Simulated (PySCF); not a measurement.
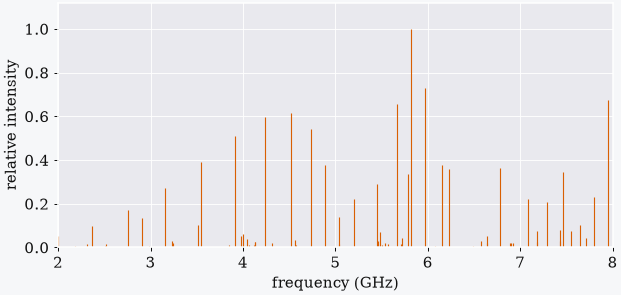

Simulated rotational absorption lines between 2 and 8 GHz at 3 K: rigid rotor with the equilibrium constants and dipole of one optimised conformer (PBE0-D3(BJ)/def2-SVP, PySCF 2.14.0), commonest isotopes; no centrifugal distortion, hyperfine structure, internal rotation or nuclear-spin weights; lines within 1 MHz of each other are summed.

### Which molecule gives this spectrum?
A. C₂H₇B₂N, SMILES BNBC=C
B. C₅H₄F₂, SMILES FC1=CCC=C1F
C. CH₈BOPSi, SMILES BP[SiH2]OC

Option C. Rotational constants A, B, C = 6.422, 1.532, 1.377 GHz, |μa|, |μb|, |μc| = 1.36, 0.68, 1.14 D.

Caveats: coarse grid, loose stop and no frequency check, small forces are noise and the end may be a saddle.

Timing: 3 timed runs behind this (PBE0-D3(BJ)/def2-SVP geometry optimisation; inputs of 11 to 13 atoms) needed 31 to 62 s of wall time each, on one thread of Arm Neoverse V1 or Arm Neoverse V2. The hosts were shared, so the times are rough.
